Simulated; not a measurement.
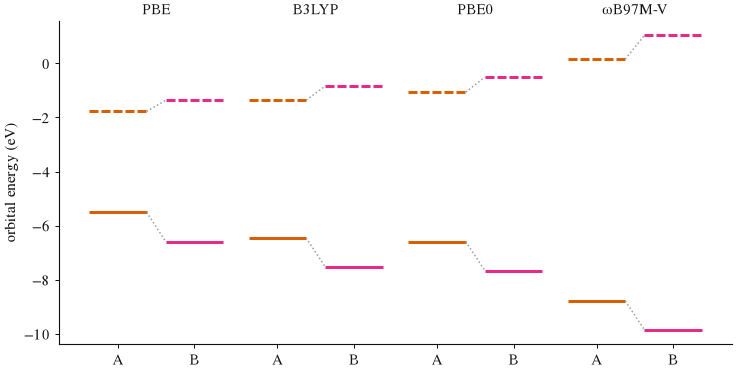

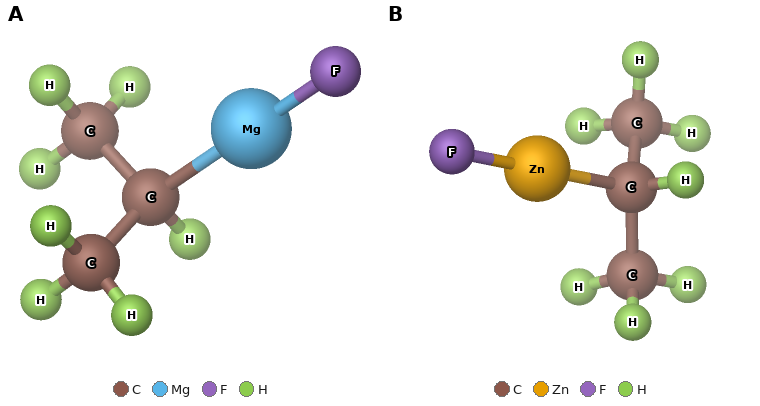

One change: A, C₃H₇FMg (SMILES C[CH](C)[Mg][F]), becomes B, C₃H₇FZn (SMILES C[CH](C)[Zn][F]). MgF (bound through Mg) on C is replaced by ZnF (bound through Zn). HOMO (solid) and LUMO (dashed) computed in def2-TZVPP at PBE0-D4/def2-TZVP geometries, both minima by their frequencies, gas phase. Empty levels above zero depend strongly on the basis.

What does the change do to HOMO and LUMO?

PBE: the HOMO falls by 1.09 eV, the LUMO rises by 0.41 eV, and the separation goes from 3.72 to 5.22 eV. B3LYP: the HOMO falls by 1.08 eV, the LUMO rises by 0.52 eV, and the separation goes from 5.09 to 6.69 eV. PBE0: the HOMO falls by 1.07 eV, the LUMO rises by 0.55 eV, and the separation goes from 5.53 to 7.15 eV. ωB97M-V: the HOMO falls by 1.07 eV, the LUMO rises by 0.88 eV, and the separation goes from 8.94 to 10.88 eV.

Do the functionals agree on the effect?

They agree on the direction for both levels; the HOMO shift lies between −1.09 and −1.07 eV and the LUMO shift between 0.41 and 0.88 eV, while the separations themselves differ by up to 5.7 eV between functionals.

Known limits of this run: one conformer of each flexible molecule.
